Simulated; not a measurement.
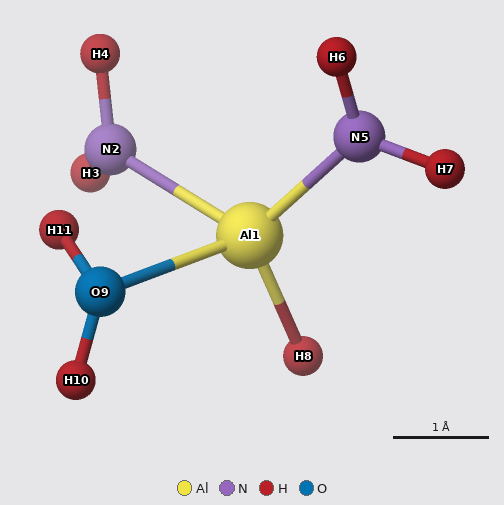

*The structure as given in the input (ball-and-stick view, seen at a tilt; atoms are numbered from 1 in the order of the input). Sticks mark near contacts.*

Bond lengths as drawn: Al–H 1.59 Å, Al–N 1.79 to 1.93 Å, Al–O 1.96 Å, H–N 1.01 to 1.02 Å and H–O 0.97 to 1.14 Å.

**AlN₂H₇O: molecular dynamics (part 1 of 3)**

System: AlN₂H₇O.
Method: RKS B3LYP-D4/6-31G*.

It belongs to a series of runs on one base structure; here: dynamics from the highest image of the converged band. Figures and captions count atoms from 1; the log counts them from 0 in places.

**The input**
```yaml
crystal:
  periodic: [false, false, false]
  atoms:
    - { symbol: Al, position_ang: [0.158236, -0.298256, 0.092616] }
    - { symbol: "N", position_ang: [0.183485, -0.237744, 2.019043] }
    - { symbol: H, position_ang: [-0.638172, 0.126491, 2.495186] }
    - { symbol: H, position_ang: [1.004694, 0.105877, 2.5112] }
    - { symbol: "N", position_ang: [1.617071, 0.337212, -0.734391] }
    - { symbol: H, position_ang: [2.568331, 0.256517, -0.397457] }
    - { symbol: H, position_ang: [1.627022, 0.538022, -1.726881] }
    - { symbol: H, position_ang: [-1.266946, -0.050143, -0.572025] }
    - { symbol: O, position_ang: [0.228252, -2.183069, 0.621041] }
    - { symbol: H, position_ang: [-0.564819, -2.714925, 0.449541] }
    - { symbol: H, position_ang: [0.161245, -1.623183, 1.611424] }
basis:
  gaussian: { orbitals: "6-31G*" }
hamiltonian:
  xc: b3lyp
  dispersion: d4
md:
  timestep: 0.5
  n_steps: 200
  ensemble: nve
  temperature: 300.0
  initial_velocities: maxwell_boltzmann
  seed: 4225
```

Machine: 1 thread of AMD EPYC (Zen 5), 32 GiB of memory available, shared host.

Launched with:
```bash
dft run input.yaml --threads 1 --pin off --max-ram 2048MiB --backend cpu --events-out ev --progress --plain --runs-dir out
```

**What the program printed**
```
Engine: dft, x86_64-unknown-linux-gnu
Functional definition: B3LYP
  parameter a0 = 0.2
  parameter ax = 0.72
  parameter ac = 0.81
  exchange = (1 - a0 - ax)*slater_x + ax*b88_x + a0*exact_x
  correlation = (1 - ac)*vwn_rpa_c + ac*lyp_c
865 factors; integrals over basis functions are off by at most 6.5e-4 eV
mean field evaluation 1: about -11725.7988 eV, gradient 8.7e1 eV
mean field evaluation 2: about -11704.9637 eV, gradient 1.3e2 eV
mean field evaluation 4: about -11739.9611 eV, gradient 8.4e0 eV
mean field evaluation 8: about -11740.1033 eV, gradient 2.0e-2 eV
mean field -11740.10332282 eV, -431.4408393857 hartree, gradient 1.1e-5 eV, S^2 0.000000; 0 other end points of the search recorded, 0 dependent functions left out
the calculation of the forces begins
reference -11740.10357445 eV, -431.4408486331 hartree; 21, 21 occupied and 57, 57 virtual orbitals, 865 factors
md step     0: t =     0.00 fs  T =   300.0 K  F+E_penalty+E_count = -11740.38419897 eV  E_kin = 0.349002 eV  conserved = -11740.03519698 eV  (24 SCF iters)
these checks for a lower state are left out or cut short: starts, cluster_reference, orbital_swaps, neighbouring_geometries, increment
865 factors; integrals over basis functions are off by at most 6.4e-4 eV
mean field evaluation 16: about -11740.0836 eV, gradient 1.1e0 eV
mean field -11740.09918651 eV, -431.4406873791 hartree, gradient 7.9e-5 eV, S^2 0.000000; 0 other end points of the search recorded, 0 dependent functions left out
the calculation of the forces begins
reference -11740.09943840 eV, -431.4406966358 hartree; 21, 21 occupied and 57, 57 virtual orbitals, 865 factors
md step     1: t =     0.50 fs  T =   296.5 K  F+E_penalty+E_count = -11740.38007145 eV  E_kin = 0.344909 eV  conserved = -11740.03516244 eV  (25 SCF iters, 3 dispersion substeps)
[... from here on the SCF iterations and repeated set-up lines of each step are left out, up to the last step ...]
md step     2: t =     1.00 fs  T =   286.3 K  F+E_penalty+E_count = -11740.36811690 eV  E_kin = 0.333045 eV  conserved = -11740.03507145 eV  (25 SCF iters, 3 dispersion substeps)
md step     3: t =     1.50 fs  T =   270.6 K  F+E_penalty+E_count = -11740.34979844 eV  E_kin = 0.314849 eV  conserved = -11740.03494978 eV  (24 SCF iters, 3 dispersion substeps)
md step     4: t =     2.00 fs  T =   251.2 K  F+E_penalty+E_count = -11740.32708649 eV  E_kin = 0.292259 eV  conserved = -11740.03482775 eV  (25 SCF iters, 3 dispersion substeps)
md step     5: t =     2.50 fs  T =   229.7 K  F+E_penalty+E_count = -11740.30198789 eV  E_kin = 0.267261 eV  conserved = -11740.03472672 eV  (25 SCF iters, 3 dispersion substeps)
md step     6: t =     3.00 fs  T =   207.6 K  F+E_penalty+E_count = -11740.27620473 eV  E_kin = 0.241554 eV  conserved = -11740.03465096 eV  (25 SCF iters, 3 dispersion substeps)
md step     7: t =     3.50 fs  T =   186.1 K  F+E_penalty+E_count = -11740.25105014 eV  E_kin = 0.216461 eV  conserved = -11740.03458945 eV  (25 SCF iters, 3 dispersion substeps)
md step     8: t =     4.00 fs  T =   166.0 K  F+E_penalty+E_count = -11740.22759797 eV  E_kin = 0.193071 eV  conserved = -11740.03452698 eV  (25 SCF iters, 3 dispersion substeps)
md step     9: t =     4.50 fs  T =   148.2 K  F+E_penalty+E_count = -11740.20690258 eV  E_kin = 0.172446 eV  conserved = -11740.03445696 eV  (24 SCF iters, 3 dispersion substeps)
md step    10: t =     5.00 fs  T =   133.8 K  F+E_penalty+E_count = -11740.19009743 eV  E_kin = 0.155711 eV  conserved = -11740.03438673 eV  (26 SCF iters, 3 dispersion substeps)
md step    11: t =     5.50 fs  T =   123.7 K  F+E_penalty+E_count = -11740.17828306 eV  E_kin = 0.143948 eV  conserved = -11740.03433488 eV  (26 SCF iters, 3 dispersion substeps)
md step    12: t =     6.00 fs  T =   118.6 K  F+E_penalty+E_count = -11740.17225100 eV  E_kin = 0.137930 eV  conserved = -11740.03432129 eV  (26 SCF iters, 3 dispersion substeps)
md step    13: t =     6.50 fs  T =   118.5 K  F+E_penalty+E_count = -11740.17218342 eV  E_kin = 0.137825 eV  conserved = -11740.03435829 eV  (26 SCF iters, 3 dispersion substeps)
md step    14: t =     7.00 fs  T =   122.9 K  F+E_penalty+E_count = -11740.17746583 eV  E_kin = 0.143020 eV  conserved = -11740.03444614 eV  (25 SCF iters, 3 dispersion substeps)
md step    15: t =     7.50 fs  T =   130.8 K  F+E_penalty+E_count = -11740.18668720 eV  E_kin = 0.152114 eV  conserved = -11740.03457279 eV  (25 SCF iters, 3 dispersion substeps)
md step    16: t =     8.00 fs  T =   140.2 K  F+E_penalty+E_count = -11740.19782905 eV  E_kin = 0.163111 eV  conserved = -11740.03471810 eV  (25 SCF iters, 3 dispersion substeps)
md step    17: t =     8.50 fs  T =   149.3 K  F+E_penalty+E_count = -11740.20858997 eV  E_kin = 0.173732 eV  conserved = -11740.03485788 eV  (26 SCF iters, 3 dispersion substeps)
md step    18: t =     9.00 fs  T =   156.3 K  F+E_penalty+E_count = -11740.21677630 eV  E_kin = 0.181809 eV  conserved = -11740.03496748 eV  (26 SCF iters, 3 dispersion substeps)
md step    19: t =     9.50 fs  T =   159.6 K  F+E_penalty+E_count = -11740.22069006 eV  E_kin = 0.185663 eV  conserved = -11740.03502733 eV  (25 SCF iters, 3 dispersion substeps)
md step    20: t =    10.00 fs  T =   158.5 K  F+E_penalty+E_count = -11740.21943736 eV  E_kin = 0.184410 eV  conserved = -11740.03502719 eV  (25 SCF iters, 3 dispersion substeps)
md step    21: t =    10.50 fs  T =   153.1 K  F+E_penalty+E_count = -11740.21308355 eV  E_kin = 0.178114 eV  conserved = -11740.03496966 eV  (25 SCF iters, 3 dispersion substeps)
md step    22: t =    11.00 fs  T =   144.2 K  F+E_penalty+E_count = -11740.20260034 eV  E_kin = 0.167730 eV  conserved = -11740.03487024 eV  (26 SCF iters, 3 dispersion substeps)
md step    23: t =    11.50 fs  T =   133.1 K  F+E_penalty+E_count = -11740.18961139 eV  E_kin = 0.154859 eV  conserved = -11740.03475248 eV  (25 SCF iters, 3 dispersion substeps)
md step    24: t =    12.00 fs  T =   121.5 K  F+E_penalty+E_count = -11740.17602192 eV  E_kin = 0.141383 eV  conserved = -11740.03463867 eV  (26 SCF iters, 3 dispersion substeps)
md step    25: t =    12.50 fs  T =   111.0 K  F+E_penalty+E_count = -11740.16366534 eV  E_kin = 0.129121 eV  conserved = -11740.03454385 eV  (25 SCF iters, 3 dispersion substeps)
md step    26: t =    13.00 fs  T =   102.8 K  F+E_penalty+E_count = -11740.15406009 eV  E_kin = 0.119584 eV  conserved = -11740.03447601 eV  (25 SCF iters, 3 dispersion substeps)
md step    27: t =    13.50 fs  T =    97.9 K  F+E_penalty+E_count = -11740.14828238 eV  E_kin = 0.113844 eV  conserved = -11740.03443859 eV  (23 SCF iters, 3 dispersion substeps)
md step    28: t =    14.00 fs  T =    96.7 K  F+E_penalty+E_count = -11740.14690890 eV  E_kin = 0.112475 eV  conserved = -11740.03443430 eV  (23 SCF iters, 3 dispersion substeps)
md step    29: t =    14.50 fs  T =    99.3 K  F+E_penalty+E_count = -11740.14998492 eV  E_kin = 0.115522 eV  conserved = -11740.03446336 eV  (23 SCF iters, 3 dispersion substeps)
md step    30: t =    15.00 fs  T =   105.3 K  F+E_penalty+E_count = -11740.15702757 eV  E_kin = 0.122506 eV  conserved = -11740.03452123 eV  (24 SCF iters, 3 dispersion substeps)
md step    31: t =    15.50 fs  T =   113.9 K  F+E_penalty+E_count = -11740.16709461 eV  E_kin = 0.132496 eV  conserved = -11740.03459890 eV  (24 SCF iters, 3 dispersion substeps)
md step    32: t =    16.00 fs  T =   124.0 K  F+E_penalty+E_count = -11740.17892559 eV  E_kin = 0.144242 eV  conserved = -11740.03468369 eV  (24 SCF iters, 3 dispersion substeps)
md step    33: t =    16.50 fs  T =   134.4 K  F+E_penalty+E_count = -11740.19113214 eV  E_kin = 0.156369 eV  conserved = -11740.03476363 eV  (23 SCF iters, 3 dispersion substeps)
md step    34: t =    17.00 fs  T =   144.0 K  F+E_penalty+E_count = -11740.20238570 eV  E_kin = 0.167556 eV  conserved = -11740.03482925 eV  (24 SCF iters, 3 dispersion substeps)
md step    35: t =    17.50 fs  T =   151.9 K  F+E_penalty+E_count = -11740.21157117 eV  E_kin = 0.176697 eV  conserved = -11740.03487398 eV  (26 SCF iters, 3 dispersion substeps)
md step    36: t =    18.00 fs  T =   157.3 K  F+E_penalty+E_count = -11740.21790246 eV  E_kin = 0.183010 eV  conserved = -11740.03489245 eV  (26 SCF iters, 3 dispersion substeps)
md step    37: t =    18.50 fs  T =   160.0 K  F+E_penalty+E_count = -11740.22101905 eV  E_kin = 0.186139 eV  conserved = -11740.03487975 eV  (26 SCF iters, 3 dispersion substeps)
md step    38: t =    19.00 fs  T =   160.1 K  F+E_penalty+E_count = -11740.22106892 eV  E_kin = 0.186235 eV  conserved = -11740.03483346 eV  (25 SCF iters, 3 dispersion substeps)
md step    39: t =    19.50 fs  T =   158.2 K  F+E_penalty+E_count = -11740.21874216 eV  E_kin = 0.183984 eV  conserved = -11740.03475824 eV  (25 SCF iters, 3 dispersion substeps)
md step    40: t =    20.00 fs  T =   155.2 K  F+E_penalty+E_count = -11740.21518738 eV  E_kin = 0.180518 eV  conserved = -11740.03466973 eV  (26 SCF iters, 3 dispersion substeps)
md step    41: t =    20.50 fs  T =   152.3 K  F+E_penalty+E_count = -11740.21176396 eV  E_kin = 0.177173 eV  conserved = -11740.03459139 eV  (25 SCF iters, 3 dispersion substeps)
md step    42: t =    21.00 fs  T =   150.5 K  F+E_penalty+E_count = -11740.20967541 eV  E_kin = 0.175130 eV  conserved = -11740.03454567 eV  (25 SCF iters, 3 dispersion substeps)
md step    43: t =    21.50 fs  T =   150.5 K  F+E_penalty+E_count = -11740.20962296 eV  E_kin = 0.175080 eV  conserved = -11740.03454324 eV  (26 SCF iters, 3 dispersion substeps)
md step    44: t =    22.00 fs  T =   152.2 K  F+E_penalty+E_count = -11740.21164246 eV  E_kin = 0.177065 eV  conserved = -11740.03457759 eV  (26 SCF iters, 3 dispersion substeps)
md step    45: t =    22.50 fs  T =   155.2 K  F+E_penalty+E_count = -11740.21520085 eV  E_kin = 0.180571 eV  conserved = -11740.03462980 eV  (26 SCF iters, 3 dispersion substeps)
md step    46: t =    23.00 fs  T =   158.9 K  F+E_penalty+E_count = -11740.21948659 eV  E_kin = 0.184808 eV  conserved = -11740.03467820 eV  (25 SCF iters, 3 dispersion substeps)
md step    47: t =    23.50 fs  T =   162.5 K  F+E_penalty+E_count = -11740.22374263 eV  E_kin = 0.189034 eV  conserved = -11740.03470841 eV  (25 SCF iters, 3 dispersion substeps)
md step    48: t =    24.00 fs  T =   165.7 K  F+E_penalty+E_count = -11740.22749468 eV  E_kin = 0.192778 eV  conserved = -11740.03471706 eV  (25 SCF iters, 3 dispersion substeps)
md step    49: t =    24.50 fs  T =   168.4 K  F+E_penalty+E_count = -11740.23060841 eV  E_kin = 0.195897 eV  conserved = -11740.03471114 eV  (26 SCF iters, 3 dispersion substeps)
md step    50: t =    25.00 fs  T =   170.6 K  F+E_penalty+E_count = -11740.23318602 eV  E_kin = 0.198483 eV  conserved = -11740.03470348 eV  (26 SCF iters, 3 dispersion substeps)
md step    51: t =    25.50 fs  T =   172.5 K  F+E_penalty+E_count = -11740.23536598 eV  E_kin = 0.200658 eV  conserved = -11740.03470799 eV  (25 SCF iters, 3 dispersion substeps)
md step    52: t =    26.00 fs  T =   174.0 K  F+E_penalty+E_count = -11740.23710517 eV  E_kin = 0.202371 eV  conserved = -11740.03473462 eV  (25 SCF iters, 3 dispersion substeps)
md step    53: t =    26.50 fs  T =   174.7 K  F+E_penalty+E_count = -11740.23802554 eV  E_kin = 0.203241 eV  conserved = -11740.03478496 eV  (25 SCF iters, 3 dispersion substeps)
md step    54: t =    27.00 fs  T =   174.1 K  F+E_penalty+E_count = -11740.23739522 eV  E_kin = 0.202546 eV  conserved = -11740.03484882 eV  (26 SCF iters, 3 dispersion substeps)
md step    55: t =    27.50 fs  T =   171.4 K  F+E_penalty+E_count = -11740.23428805 eV  E_kin = 0.199382 eV  conserved = -11740.03490617 eV  (26 SCF iters, 3 dispersion substeps)
md step    56: t =    28.00 fs  T =   165.9 K  F+E_penalty+E_count = -11740.22790237 eV  E_kin = 0.192971 eV  conserved = -11740.03493104 eV  (25 SCF iters, 3 dispersion substeps)
md step    57: t =    28.50 fs  T =   157.4 K  F+E_penalty+E_count = -11740.21795913 eV  E_kin = 0.183058 eV  conserved = -11740.03490153 eV  (25 SCF iters, 3 dispersion substeps)
md step    58: t =    29.00 fs  T =   146.3 K  F+E_penalty+E_count = -11740.20503322 eV  E_kin = 0.170224 eV  conserved = -11740.03480951 eV  (26 SCF iters, 3 dispersion substeps)
md step    59: t =    29.50 fs  T =   134.1 K  F+E_penalty+E_count = -11740.19066764 eV  E_kin = 0.156001 eV  conserved = -11740.03466694 eV  (25 SCF iters, 3 dispersion substeps)
md step    60: t =    30.00 fs  T =   122.6 K  F+E_penalty+E_count = -11740.17717774 eV  E_kin = 0.142673 eV  conserved = -11740.03450460 eV  (26 SCF iters, 3 dispersion substeps)
md step    61: t =    30.50 fs  T =   114.2 K  F+E_penalty+E_count = -11740.16716501 eV  E_kin = 0.132801 eV  conserved = -11740.03436405 eV  (26 SCF iters, 3 dispersion substeps)
md step    62: t =    31.00 fs  T =   110.5 K  F+E_penalty+E_count = -11740.16286932 eV  E_kin = 0.128585 eV  conserved = -11740.03428423 eV  (25 SCF iters, 3 dispersion substeps)
md step    63: t =    31.50 fs  T =   112.8 K  F+E_penalty+E_count = -11740.16555896 eV  E_kin = 0.131269 eV  conserved = -11740.03428990 eV  (22 SCF iters, 3 dispersion substeps)
md step    64: t =    32.00 fs  T =   121.0 K  F+E_penalty+E_count = -11740.17515183 eV  E_kin = 0.140770 eV  conserved = -11740.03438174 eV  (23 SCF iters, 3 dispersion substeps)
md step    65: t =    32.50 fs  T =   133.8 K  F+E_penalty+E_count = -11740.19020875 eV  E_kin = 0.155674 eV  conserved = -11740.03453458 eV  (26 SCF iters, 3 dispersion substeps)
md step    66: t =    33.00 fs  T =   149.2 K  F+E_penalty+E_count = -11740.20832098 eV  E_kin = 0.173615 eV  conserved = -11740.03470643 eV  (25 SCF iters, 3 dispersion substeps)
md step    67: t =    33.50 fs  T =   165.0 K  F+E_penalty+E_count = -11740.22676217 eV  E_kin = 0.191909 eV  conserved = -11740.03485310 eV  (26 SCF iters, 3 dispersion substeps)
md step    68: t =    34.00 fs  T =   179.0 K  F+E_penalty+E_count = -11740.24316902 eV  E_kin = 0.208224 eV  conserved = -11740.03494497 eV  (26 SCF iters, 3 dispersion substeps)
md step    69: t =    34.50 fs  T =   190.0 K  F+E_penalty+E_count = -11740.25600454 eV  E_kin = 0.221029 eV  conserved = -11740.03497516 eV  (25 SCF iters, 3 dispersion substeps)
md step    70: t =    35.00 fs  T =   197.5 K  F+E_penalty+E_count = -11740.26467771 eV  E_kin = 0.229721 eV  conserved = -11740.03495701 eV  (25 SCF iters, 3 dispersion substeps)
md step    71: t =    35.50 fs  T =   201.5 K  F+E_penalty+E_count = -11740.26935478 eV  E_kin = 0.234441 eV  conserved = -11740.03491343 eV  (24 SCF iters, 3 dispersion substeps)
md step    72: t =    36.00 fs  T =   202.7 K  F+E_penalty+E_count = -11740.27061784 eV  E_kin = 0.235753 eV  conserved = -11740.03486508 eV  (24 SCF iters, 3 dispersion substeps)
md step    73: t =    36.50 fs  T =   201.4 K  F+E_penalty+E_count = -11740.26915177 eV  E_kin = 0.234329 eV  conserved = -11740.03482260 eV  (25 SCF iters, 3 dispersion substeps)
md step    74: t =    37.00 fs  T =   198.4 K  F+E_penalty+E_count = -11740.26558324 eV  E_kin = 0.230799 eV  conserved = -11740.03478444 eV  (24 SCF iters, 3 dispersion substeps)
md step    75: t =    37.50 fs  T =   194.1 K  F+E_penalty+E_count = -11740.26049762 eV  E_kin = 0.225755 eV  conserved = -11740.03474239 eV  (25 SCF iters, 3 dispersion substeps)
md step    76: t =    38.00 fs  T =   189.0 K  F+E_penalty+E_count = -11740.25456021 eV  E_kin = 0.219871 eV  conserved = -11740.03468888 eV  (24 SCF iters, 3 dispersion substeps)
md step    77: t =    38.50 fs  T =   184.0 K  F+E_penalty+E_count = -11740.24862290 eV  E_kin = 0.213999 eV  conserved = -11740.03462421 eV  (24 SCF iters, 3 dispersion substeps)
md step    78: t =    39.00 fs  T =   179.8 K  F+E_penalty+E_count = -11740.24371122 eV  E_kin = 0.209153 eV  conserved = -11740.03455842 eV  (25 SCF iters, 3 dispersion substeps)
md step    79: t =    39.50 fs  T =   177.4 K  F+E_penalty+E_count = -11740.24086719 eV  E_kin = 0.206361 eV  conserved = -11740.03450601 eV  (25 SCF iters, 3 dispersion substeps)
md step    80: t =    40.00 fs  T =   177.5 K  F+E_penalty+E_count = -11740.24092387 eV  E_kin = 0.206446 eV  conserved = -11740.03447801 eV  (25 SCF iters, 3 dispersion substeps)
md step    81: t =    40.50 fs  T =   180.4 K  F+E_penalty+E_count = -11740.24433359 eV  E_kin = 0.209857 eV  conserved = -11740.03447623 eV  (26 SCF iters, 3 dispersion substeps)
md step    82: t =    41.00 fs  T =   186.2 K  F+E_penalty+E_count = -11740.25113185 eV  E_kin = 0.216636 eV  conserved = -11740.03449544 eV  (25 SCF iters, 3 dispersion substeps)
md step    83: t =    41.50 fs  T =   194.7 K  F+E_penalty+E_count = -11740.26101328 eV  E_kin = 0.226484 eV  conserved = -11740.03452889 eV  (26 SCF iters, 3 dispersion substeps)
md step    84: t =    42.00 fs  T =   205.3 K  F+E_penalty+E_count = -11740.27343282 eV  E_kin = 0.238859 eV  conserved = -11740.03457366 eV  (26 SCF iters, 3 dispersion substeps)
md step    85: t =    42.50 fs  T =   217.5 K  F+E_penalty+E_count = -11740.28765966 eV  E_kin = 0.253030 eV  conserved = -11740.03463000 eV  (26 SCF iters, 3 dispersion substeps)
md step    86: t =    43.00 fs  T =   230.4 K  F+E_penalty+E_count = -11740.30278476 eV  E_kin = 0.268087 eV  conserved = -11740.03469821 eV  (25 SCF iters, 3 dispersion substeps)
md step    87: t =    43.50 fs  T =   243.2 K  F+E_penalty+E_count = -11740.31772401 eV  E_kin = 0.282947 eV  conserved = -11740.03477689 eV  (25 SCF iters, 3 dispersion substeps)
md step    88: t =    44.00 fs  T =   254.8 K  F+E_penalty+E_count = -11740.33125023 eV  E_kin = 0.296389 eV  conserved = -11740.03486145 eV  (25 SCF iters, 3 dispersion substeps)
md step    89: t =    44.50 fs  T =   264.0 K  F+E_penalty+E_count = -11740.34206937 eV  E_kin = 0.307126 eV  conserved = -11740.03494386 eV  (25 SCF iters, 3 dispersion substeps)
md step    90: t =    45.00 fs  T =   269.9 K  F+E_penalty+E_count = -11740.34894977 eV  E_kin = 0.313938 eV  conserved = -11740.03501198 eV  (25 SCF iters, 3 dispersion substeps)
md step    91: t =    45.50 fs  T =   271.5 K  F+E_penalty+E_count = -11740.35091335 eV  E_kin = 0.315863 eV  conserved = -11740.03505064 eV  (25 SCF iters, 3 dispersion substeps)
md step    92: t =    46.00 fs  T =   268.6 K  F+E_penalty+E_count = -11740.34747292 eV  E_kin = 0.312429 eV  conserved = -11740.03504391 eV  (24 SCF iters, 3 dispersion substeps)
md step    93: t =    46.50 fs  T =   261.2 K  F+E_penalty+E_count = -11740.33886379 eV  E_kin = 0.303881 eV  conserved = -11740.03498249 eV  (25 SCF iters, 3 dispersion substeps)
md step    94: t =    47.00 fs  T =   250.4 K  F+E_penalty+E_count = -11740.32617231 eV  E_kin = 0.291303 eV  conserved = -11740.03486976 eV  (25 SCF iters, 3 dispersion substeps)
md step    95: t =    47.50 fs  T =   237.7 K  F+E_penalty+E_count = -11740.31126612 eV  E_kin = 0.276541 eV  conserved = -11740.03472545 eV  (25 SCF iters, 3 dispersion substeps)
md step    96: t =    48.00 fs  T =   225.1 K  F+E_penalty+E_count = -11740.29647337 eV  E_kin = 0.261890 eV  conserved = -11740.03458366 eV  (24 SCF iters, 3 dispersion substeps)
md step    97: t =    48.50 fs  T =   214.5 K  F+E_penalty+E_count = -11740.28405154 eV  E_kin = 0.249569 eV  conserved = -11740.03448212 eV  (24 SCF iters, 3 dispersion substeps)
md step    98: t =    49.00 fs  T =   207.3 K  F+E_penalty+E_count = -11740.27560803 eV  E_kin = 0.241161 eV  conserved = -11740.03444710 eV  (24 SCF iters, 3 dispersion substeps)
md step    99: t =    49.50 fs  T =   203.9 K  F+E_penalty+E_count = -11740.27170630 eV  E_kin = 0.237226 eV  conserved = -11740.03448044 eV  (25 SCF iters, 3 dispersion substeps)
md step   100: t =    50.00 fs  T =   204.0 K  F+E_penalty+E_count = -11740.27184461 eV  E_kin = 0.237286 eV  conserved = -11740.03455817 eV  (25 SCF iters, 3 dispersion substeps)
```

Run time: the B3LYP-D4/6-31G* dynamics run behind this (11 atoms in its input) took 5.9 min (wall time) on one thread of AMD EPYC 9R45 (Zen 5). The machine was shared, so the time is rough. The program was a development build.
